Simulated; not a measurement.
# Where Cs sits on Au(111)

Cs atoms on one face of an Au(111) slab of four planes, one for every four atoms of the outermost plane. The atoms were relaxed with PBE. Deeper planes are drawn paler.

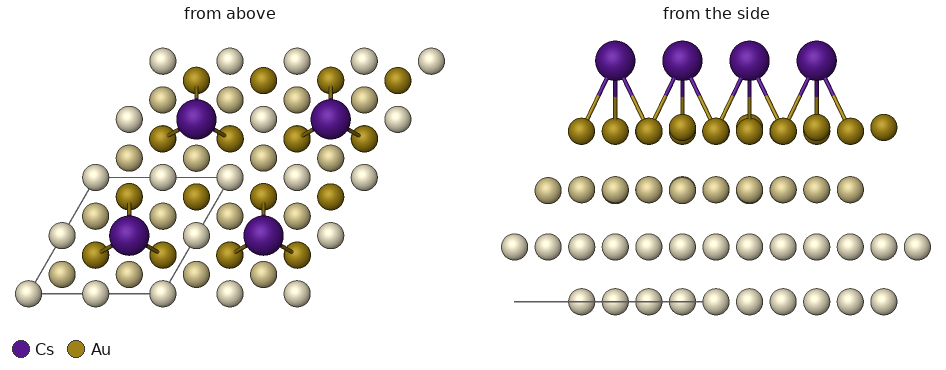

Each Cs sits in a hollow between three atoms, 2.99 Å above the outermost plane of Au, with Cs–Au distances of 3.46 Å. No atom of the second plane lies below it, which makes it the fcc hollow. Whether another site would be lower in energy isn't told by this run.

Run time: 3.2 min on 4 threads of Arm Neoverse V2, shared host (relaxation of atoms and DOS, PBE, CsAu16, 17 atoms, k-mesh 6×6×1, cutoff 420 eV).
